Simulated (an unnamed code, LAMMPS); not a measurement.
# A frame of Li+ BF4- in acetonitrile and trimethyl phosphate and ethylene carbonate on GaN(10-10) from 300 K (188 atoms): taking the cell apart, part 2 of 3

Aim: the interaction energy between the two parts of a frame of Li+ BF4- in acetonitrile and trimethyl phosphate and ethylene carbonate on GaN(10-10) from 300 K (188 atoms).

unnamed code; Kohn-Sham DFT, PBEsol, PAW (set soft_2), plane waves.

The cell: 50 N, 48 Ga, 22 C, 20 O, 2 P, 40 H, 1 B, 4 F and 1 Li. The network of contacts between molecules at the start is that of the classical potential that made the cell. Only the Γ point is sampled, in a cell whose shortest periodic width is 10 Å. The liquid is relaxed first.

So far. Step 2 (Single point at the start): The r.m.s. force at the start is 0.91 eV/Å. Step 3 (Relaxation): The relaxation converged after 29 steps, 12.8 eV below its start, with a largest force component of 0.11 eV/Å.

### 4. Single point at the relaxed geometry

One more single point at the end of the walk gives the fuller output and checks the residual forces.

Input file input.yaml:

```yaml
crystal:
  lattice:
    - [9.567, 0.0, 0.0]
    - [0.0, 10.37, 0.0]
    - [0.0, 0.0, 22.8133]
  atoms:
    - { symbol: "N", position: [0.2076, 0.01789, 0.16042] }
    - { symbol: Ga, position: [0.20809, 0.20659, 0.16035] }
    - { symbol: Ga, position: [0.20783, 0.94016, 0.01404] }
    - { symbol: "N", position: [0.20836, 0.26686, 0.00218] }
    - { symbol: "N", position: [0.03984, 0.01973, 0.03909] }
    - { symbol: Ga, position: [0.04089, 0.20749, 0.03713] }
    [... 176 atom lines left out ...]
    - { symbol: B, position: [0.05741, 0.24322, 0.52159] }
    - { symbol: F, position: [0.05781, 0.34863, 0.55868] }
    - { symbol: F, position: [0.17702, 0.25524, 0.48266] }
    - { symbol: F, position: [0.93271, 0.24724, 0.48603] }
    - { symbol: F, position: [0.06444, 0.12836, 0.55146] }
    - { symbol: Li, position: [0.47767, 0.79237, 0.80567] }
kpoints:
  mp_grid: { grid: [1, 1, 1] }
hamiltonian:
  xc: pbesol
scf:
  occupations: { method: fermi_dirac, width: 0.05 }
output:
  forces: true
  stress: true
  populations: intrinsic
  dos:
    method: { smearing: { sigma: 0.1 } }
    de: 0.1
    projected: { site_lists: { B: [B], C: [C], F: [F], Ga: [Ga], H: [H] } }
  eigenvalues: true
  write_density: true
  write_potential: true
  volumetric_format: npy
  elf: true
```

The run is started by

```console
$ dft run input.yaml --threads 4 --pin off --max-ram 8192MiB --backend cpu --events-out ev --progress --plain --runs-dir out
```

Numbers of over 12 decimals in the logs are rounded to 6 here.

The log of the run:

```text
[...]
Crystal: 188 atoms, lattice volume = 2263.303 Å³
Basis set: ecut = 420 eV, 44237 PW (Γ), exchange–correlation on 128×144×320 points (8 copies of the dense FFT grid, shifted against one another)
Bands: 771, of which v1, the nominal top of the filled ones, is band 583 counted from 1 (582 counted from 0)
Symmetry: 1 space group operations
[...]
k-points: 1
[...]
SCF iter   1: F=—  HF=-220943.066453 eV  |F-HF|=—  |Δ(HF+E_count)|=         —  Δρ=9.47e-3  dr2=1.92e0  ethr=1.77e-3  ⟨swp⟩=5.0  Hψ=3210  notcnv=0  defer=164
[...]
SCF iter  12: F=-220942.526482 eV  HF=-220942.526482 eV  |F-HF|=2.26e-8  |Δ(HF+E_count)|=   4.53e-8  Δρ=1.42e-6  dr2=5.52e-8  ethr=8.58e-12  ⟨swp⟩=24.0  Hψ=7903  notcnv=0
SCF 1 converged in 12 iterations: F = -220942.526482 eV  dr2 = 5.52e-8
[...]
WARN: The input density's exchange-correlation potential varies sharply where the density is thin. Do not read a vacuum level from v_tot or v_xc, or from such a field of the output density. On a cell that repeats whose density bears no net charge and no dipole along the vacuum's axis use v_es (v_loc + v_h of the components); [...]
SCF converged after 12 iterations
Free energy (F): -220942.526482 eV
[...]
Internal energy: -220942.526482 eV  (E = F + TS)
E sigma→0 (E₀):  -220942.526482 eV
Entropy (-TS):   -0.000000 eV (-0.000 meV/atom)
Fermi energy:    5.696704 eV
[...]
--- Forces (eV/Å), atoms counted from 1 ---
  atom   1  N      0.00273854     0.00079359    -0.00299396
  atom   2  Ga    -0.00176798    -0.00180857     0.00455370
  atom   3  Ga     0.00003595    -0.00371897    -0.00146384
  atom   4  N     -0.00288047     0.00166261    -0.00014200
  atom   5  N      0.00186929     0.00111158    -0.00103033
  atom   6  Ga    -0.00592472    -0.00044292     0.00807371
  atom   7  Ga    -0.00067504    -0.00071183     0.00003016
  atom   8  N     -0.00018414    -0.00213493    -0.00772174
  atom   9  N      0.00085887     0.00227403     0.00026268
  atom  10  Ga    -0.00343442    -0.00207584     0.00439462
  atom  11  Ga    -0.00170497    -0.00026734     0.00024621
  atom  12  N     -0.00023180     0.00043954    -0.00013496
  atom  13  N      0.00003856    -0.00052525     0.00002991
  atom  14  Ga     0.00148201    -0.00419302     0.00466873
[...]
atom 187  F     -0.00032538     0.00428260     0.00188836
  atom 188  Li     0.00786787    -0.00453985     0.00262612
  max |Σ_I F_I| component: 1.23e-4 eV/Å
--- Stress (GPa, compression-positive) ---
        1.708155      -0.041276      -0.045531
       -0.041275       1.056796       0.043056
       -0.045531       0.043056       0.214560
  P = ⅓ Tr σ = 0.9932 GPa (9.932 kbar)
--- Band table (eV) ---
[...]
--- intrinsic populations: 188 sites ---
  site symbol       q [e]
     0      N      5.7407
     1     Ga     12.2578
     2     Ga     12.2428
[...]
187     Li      2.2051
  spilling = 0.000000 (of n_electrons = 1166.000000)
```

Run time: 2.2 min. Hardware: 4 threads of Arm Neoverse V1, shared host; peak memory 4.4 GiB; 8.5 min of CPU time.

The program notes that the exchange-correlation potential is rough where the density is thin.

The run gave:

| Property | Result |
| --- | --- |
| free energy | -220942.5265 eV |
| free energy per atom | -1175.2262 eV/atom |
| SCF cycles | 12 |
| pressure | 0.9932 GPa |
| r.m.s. force component | 0.01744 eV/Å |
| longest force | 0.1332 eV/Å |
| Fermi energy | 5.697 eV |
| gap (highest filled to lowest empty level) | 1.715 eV |

Intrinsic-atomic-orbital charges by element and coordination:

| element | coordination | atoms | mean charge (e) | spread | least | most |
| --- | --- | --- | --- | --- | --- | --- |
| B | all | 1 | 0.845 | 0 | 0.845 | 0.845 |
| C | all | 22 | -0.0466 | 0.386 | -0.587 | 0.673 |
| C | 2 | 2 | 0.273 | 0.0115 | 0.262 | 0.285 |
| C | 3 | 4 | 0.657 | 0.0116 | 0.642 | 0.673 |
| C | 4 | 16 | -0.263 | 0.147 | -0.587 | -0.128 |
| F | all | 4 | -0.369 | 0.0327 | -0.408 | -0.334 |
| F | 1 | 2 | -0.402 | 0.0063 | -0.408 | -0.395 |
| F | 2 | 2 | -0.337 | 0.0032 | -0.340 | -0.334 |
| Ga | all | 48 | 0.746 | 0.0184 | 0.722 | 0.812 |
| Ga | 3 | 8 | 0.768 | 0.0109 | 0.754 | 0.785 |
| Ga | 4 | 40 | 0.742 | 0.0164 | 0.722 | 0.812 |
| H | all | 40 | 0.203 | 0.0218 | 0.173 | 0.252 |
| Li | all | 1 | 0.795 | 0 | 0.795 | 0.795 |
| N | all | 50 | -0.741 | 0.115 | -0.829 | -0.171 |
| N | 2 | 2 | -0.193 | 0.0227 | -0.216 | -0.171 |
| N | 3 | 12 | -0.807 | 0.0118 | -0.829 | -0.786 |
| N | 4 | 36 | -0.749 | 0.0076 | -0.762 | -0.741 |
| O | all | 20 | -0.516 | 0.201 | -0.990 | -0.300 |
| O | 1 | 3 | -0.495 | 0.0032 | -0.500 | -0.492 |
| O | 2 | 17 | -0.519 | 0.218 | -0.990 | -0.300 |
| P | all | 2 | 2.13 | 0.0018 | 2.13 | 2.13 |

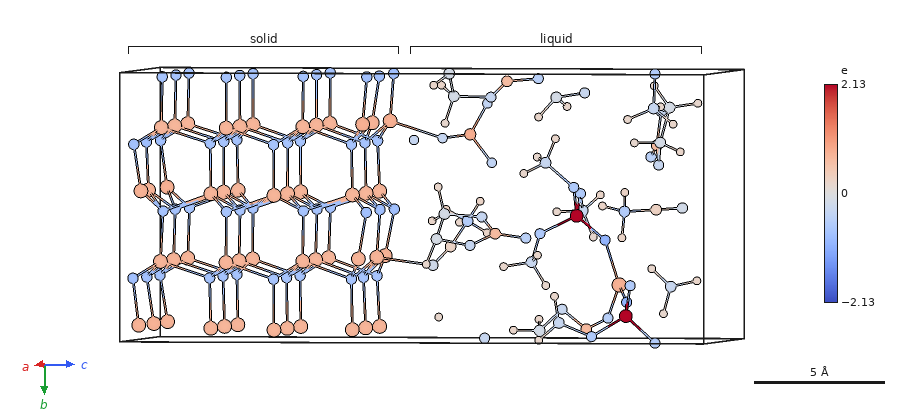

Atoms coloured by intrinsic-atomic-orbital charge. Bonds to atoms that aren't drawn are left out. Some periodic images of atoms are drawn too.

By region:

| region | atoms | mean length of the force (eV/Å) | net charge (e) |
| --- | --- | --- | --- |
| solid | 96 | 0.005 | -0.81 |
| liquid | 92 | 0.03 | 0.81 |

Density of states as counts of states in windows of 1 eV (from the Fermi level), total and the larger projections:

| from (eV) | to (eV) | total | Ga p | C p | Ga s | Ga d |
| --- | --- | --- | --- | --- | --- | --- |
| -18 | -17 | 0.6 | 0.0 | 0.0 | 0.2 | 0.0 |
| -17 | -16 | 46.1 | 6.9 | 0.0 | 4.5 | 15.5 |
| -16 | -15 | 62.1 | 5.2 | 1.5 | 1.8 | 26.7 |
| -15 | -14 | 315.9 | 1.9 | 0.1 | 1.1 | 300.9 |
| -14 | -13 | 131.6 | 4.1 | 1.4 | 2.3 | 104.9 |
| -13 | -12 | 44.2 | 5.8 | 0.6 | 1.6 | 21.0 |
| -12 | -11 | 15.4 | 1.1 | 2.3 | 0.2 | 3.3 |
| -11 | -10 | 6.6 | 0.0 | 1.1 | 0.0 | 0.0 |
| -10 | -9 | 26.8 | 0.2 | 8.5 | 0.2 | 0.1 |
| -9 | -8 | 27.5 | 0.5 | 7.1 | 0.6 | 0.0 |
| -8 | -7 | 58.4 | 2.5 | 14.6 | 7.3 | 0.4 |
| -7 | -6 | 59.8 | 4.4 | 6.5 | 10.4 | 0.9 |
| -6 | -5 | 68.6 | 6.5 | 8.9 | 4.3 | 0.7 |
| -5 | -4 | 58.7 | 6.0 | 3.9 | 2.8 | 0.8 |
| -4 | -3 | 71.4 | 8.5 | 2.9 | 1.2 | 0.9 |
| -3 | -2 | 70.1 | 10.5 | 0.2 | 1.3 | 1.6 |
| -2 | -1 | 39.6 | 3.6 | 0.2 | 0.2 | 0.9 |
| -1 | 0 | 8.5 | 0.4 | 0.0 | 0.1 | 0.2 |
| 0 | 1 | 2.0 | 0.1 | 0.0 | 0.9 | 0.0 |
| 1 | 2 | 4.3 | 0.9 | 0.8 | 0.7 | 0.0 |
| 2 | 3 | 25.4 | 7.7 | 4.8 | 2.2 | 0.1 |
| 3 | 4 | 42.8 | 11.1 | 5.5 | 4.2 | 0.1 |
| 4 | 5 | 63.2 | 17.9 | 4.0 | 7.5 | 0.2 |

Between -26 and -18 eV lie 48 more states.

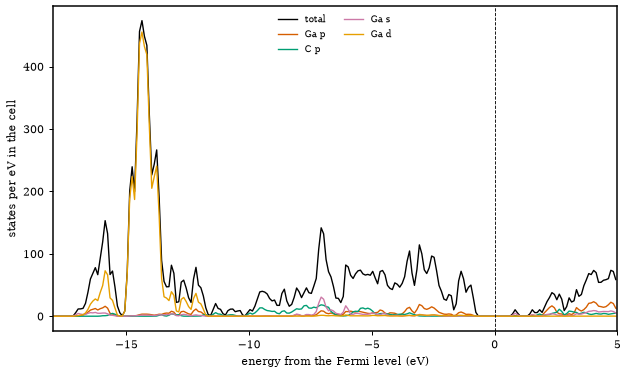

Total and projected density of states, with the broadening of the input.

Not all projections were asked for or kept, so they needn't add up to the total.

The levels nearest the highest filled one (over half full), pooled over k-points and spins:

| level less the highest filled one (eV) | occupation |
| --- | --- |
| -0.187 | 2 |
| -0.160 | 2 |
| -0.114 | 2 |
| -0.0841 | 2 |
| -0.0413 | 2 |
| 0 | 2 |
| 1.72 | 0 |
| 2.42 | 0 |
| 2.69 | 0 |
| 2.94 | 0 |
| 3.00 | 0 |
| 3.12 | 0 |

Planar average of the electrostatic potential energy along the normal, with the Fermi level as zero, after a running mean with a triangular window 4 Å wide at its base:

| height (Å) | potential energy (eV) |
| --- | --- |
| 0.0 | -4.29 |
| 0.9 | -5.72 |
| 1.9 | -5.22 |
| 2.7 | -5.57 |
| 3.6 | -5.65 |
| 4.6 | -5.09 |
| 5.4 | -5.54 |
| 6.4 | -5.56 |
| 7.3 | -5.16 |
| 8.1 | -5.63 |
| 9.1 | -4.46 |
| 10.0 | -1.59 |
| 10.8 | -0.20 |
| 11.8 | -0.84 |
| 12.7 | -0.82 |
| 13.5 | -0.39 |
| 14.5 | -0.67 |
| 15.4 | -1.48 |
| 16.3 | -1.53 |
| 17.3 | -0.67 |
| 18.1 | -0.69 |
| 19.1 | -1.60 |
| 20.0 | -1.21 |
| 20.8 | 0.25 |
| 21.8 | -0.55 |
| 22.7 | -3.81 |

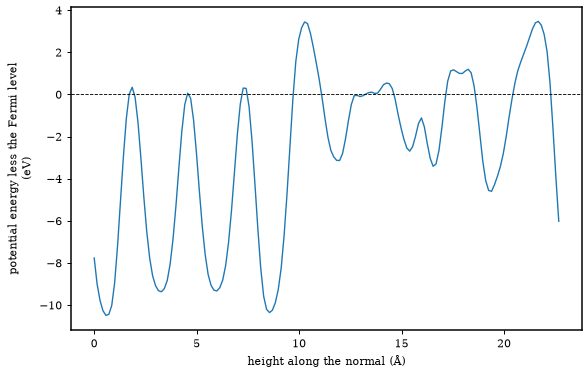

Planar average of the electrostatic potential energy; the dashed line is the Fermi level.

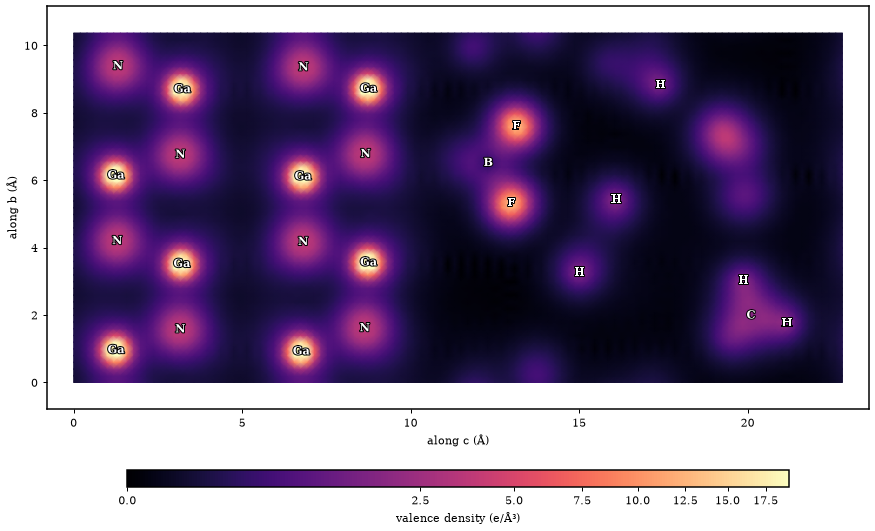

Valence density in the cb plane at fractional x = 0.057, with atoms of N and Ga and H and C and B and F within 0.2 Å of it. It is the smooth field of the valence electrons, not physical close to the nuclei. The map starts off the cell's origin, so that atoms lie inside it. The colour scale is stretched toward low values.

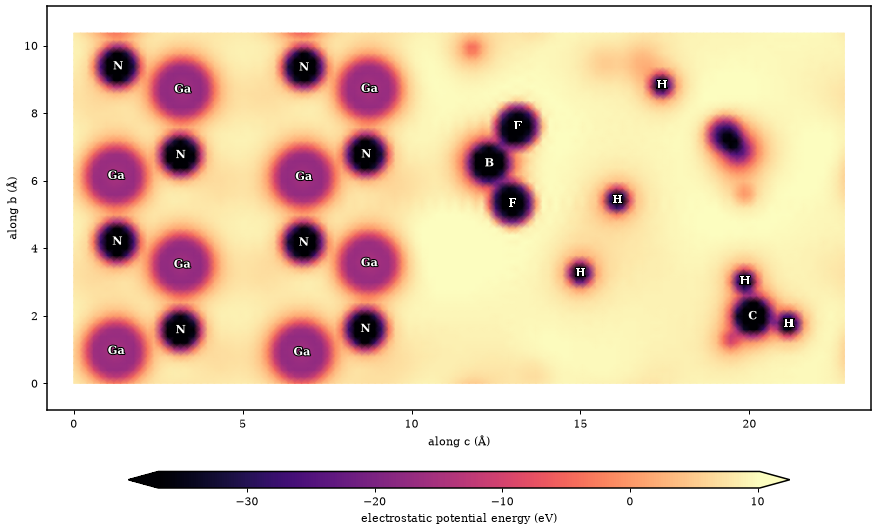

Electrostatic potential energy in the cb plane at fractional x = 0.057, with atoms of N and Ga and H and C and B and F within 0.2 Å of it. With pseudopotentials it is smooth inside the atoms' cores, unlike the true potential. The map starts off the cell's origin, so that atoms lie inside it.

Filled and empty levels are parted by 1.72 eV at Γ alone; the mesh holds the band edges only if they fold onto it, so the gap at this level can be narrower or closed, while semilocal functionals tend to narrow gaps against experiment. Mean intrinsic-atomic-orbital charges: B +0.85, C -0.05, F -0.37, Ga +0.75, H +0.20, Li +0.79 e. By these charges the region 'liquid' has given 0.81 e to 'solid'; where the regions aren't neutral units, this includes their ionic charge.

### 5. The lower part alone

The lower part (solid) is solved alone, atoms held, in the same cell.

Input file input.yaml:

```yaml
crystal:
  lattice:
    - [9.567, 0.0, 0.0]
    - [0.0, 10.37, 0.0]
    - [0.0, 0.0, 22.8133]
  atoms:
    - { symbol: "N", position: [0.2076, 0.01789, 0.16042] }
    - { symbol: Ga, position: [0.20809, 0.20659, 0.16035] }
    - { symbol: Ga, position: [0.20783, 0.94016, 0.01404] }
    - { symbol: "N", position: [0.20836, 0.26686, 0.00218] }
    - { symbol: "N", position: [0.03984, 0.01973, 0.03909] }
    - { symbol: Ga, position: [0.04089, 0.20749, 0.03713] }
    [... 84 atom lines left out ...]
    - { symbol: Ga, position: [0.87508, 0.45625, 0.24231] }
    - { symbol: "N", position: [0.87341, 0.7677, 0.24154] }
    - { symbol: "N", position: [0.70835, 0.51693, 0.28106] }
    - { symbol: Ga, position: [0.70588, 0.70408, 0.27983] }
    - { symbol: Ga, position: [0.70794, 0.4569, 0.36511] }
    - { symbol: "N", position: [0.70472, 0.7695, 0.36314] }
kpoints:
  mp_grid: { grid: [1, 1, 1] }
hamiltonian:
  xc: pbesol
scf:
  occupations: { method: fermi_dirac, width: 0.05 }
output:
  forces: true
  eigenvalues: true
  write_density: true
  write_potential: true
  volumetric_format: npy
```

The log of the run:

```text
[...]
Crystal: 96 atoms, lattice volume = 2263.303 Å³
Basis set: ecut = 420 eV, 44237 PW (Γ), exchange–correlation on 128×144×320 points (8 copies of the dense FFT grid, shifted against one another)
Bands: 528, of which v1, the nominal top of the filled ones, is band 432 counted from 1 (431 counted from 0)
Symmetry: 1 space group operations
[...]
k-points: 1
[...]
SCF iter   1: F=—  HF=-197872.100977 eV  |F-HF|=—  |Δ(HF+E_count)|=         —  Δρ=8.04e-3  dr2=1.44e0  ethr=1.77e-3  ⟨swp⟩=6.0  Hψ=2084  notcnv=0  defer=75
[...]
SCF iter   8: F=—  HF=-197871.752054 eV  |F-HF|=—  |Δ(HF+E_count)|=   2.41e-6  Δρ=4.81e-6  dr2=6.35e-7  ethr=3.60e-10  ⟨swp⟩=3.0  Hψ=879  notcnv=0  defer=89
SCF iter   9: F=-197871.752054 eV  HF=-197871.752054 eV  |F-HF|=4.40e-8  |Δ(HF+E_count)|=   3.37e-8  Δρ=1.91e-6  dr2=9.09e-8  ethr=1.16e-11  ⟨swp⟩=21.0  Hψ=5182  notcnv=0
SCF 1 converged in 9 iterations: F = -197871.752054 eV  dr2 = 9.09e-8
[...]
WARN: The output density's exchange-correlation potential varies sharply where the density is thin. Do not read a vacuum level from v_tot or v_xc, or from such a field of the output density. On a cell that repeats whose density bears no net charge and no dipole along the vacuum's axis use v_es (v_loc + v_h of the components); [...]
SCF converged after 9 iterations
Free energy (F): -197871.752054 eV
[...]
Internal energy: -197871.752052 eV  (E = F + TS)
E sigma→0 (E₀):  -197871.752053 eV
Entropy (-TS):   -0.000002 eV (-0.000 meV/atom)
Fermi energy:    2.509223 eV
[...]
Σ components = -197871.752054   (vs F -197871.752054, Δ=0.00e0)
--- Forces (eV/Å), atoms counted from 1 ---
  atom   1  N      0.00318868     0.01147145     0.08182576
  atom   2  Ga    -0.06921909    -0.03284737    -0.10340276
  atom   3  Ga    -0.01108608    -0.05264833    -0.21327270
  atom   4  N      0.09205918     0.08771717     0.19508955
[...]
atom  96  N     -0.06770547     0.08034438     0.02105193
  max |Σ_I F_I| component: 6.77e-5 eV/Å
--- Band table (eV) ---
[...]
```

Run time: 52 s. Hardware: 4 threads; peak memory 3.2 GiB.

### 6. The upper part alone

The upper part (liquid) is solved alone in the same way.

input.yaml, the sections that differ from step 5:

```yaml
crystal:
  lattice:
    - [9.567, 0.0, 0.0]
    - [0.0, 10.37, 0.0]
    - [0.0, 0.0, 22.8133]
  atoms:
    - { symbol: C, position: [0.55301, 0.33785, 0.68485] }
    - { symbol: O, position: [0.53704, 0.42938, 0.73201] }
    - { symbol: P, position: [0.42119, 0.53732, 0.729] }
    - { symbol: O, position: [0.43895, 0.62715, 0.7789] }
    - { symbol: O, position: [0.42845, 0.60408, 0.66662] }
    - { symbol: C, position: [0.52797, 0.70758, 0.65921] }
    [... 80 atom lines left out ...]
    - { symbol: B, position: [0.05741, 0.24322, 0.52159] }
    - { symbol: F, position: [0.05781, 0.34863, 0.55868] }
    - { symbol: F, position: [0.17702, 0.25524, 0.48266] }
    - { symbol: F, position: [0.93271, 0.24724, 0.48603] }
    - { symbol: F, position: [0.06444, 0.12836, 0.55146] }
    - { symbol: Li, position: [0.47767, 0.79237, 0.80567] }
# kpoints, hamiltonian, scf, output: as in step 5
```

The log of the run:

```text
[...]
Crystal: 92 atoms, lattice volume = 2263.303 Å³
Basis set: ecut = 420 eV, 44237 PW (Γ), exchange–correlation on 128×144×320 points (8 copies of the dense FFT grid, shifted against one another)
Bands: 243, of which v1, the nominal top of the filled ones, is band 151 counted from 1 (150 counted from 0)
Symmetry: 1 space group operations
[...]
k-points: 1
[...]
SCF iter   1: F=—  HF=-23067.283882 eV  |F-HF|=—  |Δ(HF+E_count)|=         —  Δρ=5.27e-3  dr2=5.66e-1  ethr=1.77e-3  ⟨swp⟩=7.0  Hψ=1307  notcnv=0  defer=61
[...]
SCF iter   9: F=—  HF=-23067.166122 eV  |F-HF|=—  |Δ(HF+E_count)|=   1.26e-6  Δρ=4.35e-6  dr2=3.93e-7  ethr=4.60e-10  ⟨swp⟩=2.0  Hψ=294  notcnv=0  defer=83
SCF iter  10: F=-23067.166122 eV  HF=-23067.166122 eV  |F-HF|=4.61e-8  |Δ(HF+E_count)|=   1.65e-7  Δρ=1.31e-6  dr2=2.57e-8  ethr=3.31e-11  ⟨swp⟩=26.0  Hψ=2620  notcnv=0
SCF 1 converged in 10 iterations: F = -23067.166122 eV  dr2 = 2.57e-8
[...]
SCF converged after 10 iterations
Free energy (F): -23067.166122 eV
[...]
Internal energy: -23067.166122 eV  (E = F + TS)
E sigma→0 (E₀):  -23067.166122 eV
Fermi energy:    -1.652674 eV
[...]
Σ components = -23067.166122   (vs F -23067.166122, Δ=0.00e0)
--- Forces (eV/Å), atoms counted from 1 ---
  atom   1  C     -0.01411096    -0.00919809    -0.03763150
  atom   2  O     -0.06963036    -0.04844204    -0.03148425
  atom   3  P      0.09899285     0.01324300     0.05233481
  atom   4  O     -0.07133426     0.05355752    -0.04324104
[...]
atom  92  Li     0.03773319    -0.10867883    -0.09005256
  max |Σ_I F_I| component: 8.67e-5 eV/Å
--- Band table (eV) ---
[...]
```

It took 22 s on 4 threads; peak memory 2.2 GiB; 85 s of CPU time.

The whole (-220942.526 eV) less the lower (-197871.752 eV) and the upper part (-23067.166 eV) leaves -3.608 eV.

[end of part 2 of 3]

[Logs are printed without paths, hosts, clocks, repeated set-up lines and the standing remarks that a program may print on its own settings, such as how far it seeks lower states.]

[Hosts, paths, dates, database ids (printed as entryN), source tags and the programs' standing remarks are cut or masked in the printed files.]
